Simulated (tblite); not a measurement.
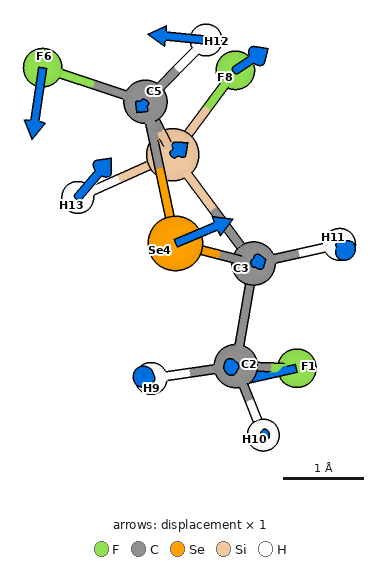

This is a relaxation of C₃H₅F₃SeSi. The starting structure is drawn; blue arrows show the displacements, at their true length. The two geometries are superimposed by the best rigid fit.

A ball-and-stick model, seen from a free direction.

All numbers below come from tblite, GFN2-xTB geometry optimisation, gas phase. 

What did the optimiser do to the structure, and how much energy did it gain?

An F atom moves most after the best rigid fit: 0.94 Å. By element the largest moves are F 0.94 Å, H 0.87 Å, Se 0.80 Å, Si 0.31 Å, C 0.27 Å. Some distances before and after: F–Si 1.680 → 1.608 Å, C–Si 1.851 → 1.917 Å, C–Si 1.869 → 1.930 Å, C–Se 1.944 → 1.999 Å. Bond angles that change, for instance: C–Si–H 110.8° → 121.5°, Si–C–H 111.6° → 119.6°, C–Si–F 115.2° → 107.9°. Among other motions, torsion angles change about C–Si by about 40°, C–Si by about 35°, C–Se by about 35°. Over 99 geometry steps the energy falls by 0.564 eV.

The GFN2-xTB geometry optimisation behind this (13 atoms in its input) took 1.1 s of wall time on one thread of Arm Neoverse N1, with a peak memory of 0.18 GiB. The host was shared with other jobs, which can slow a run.
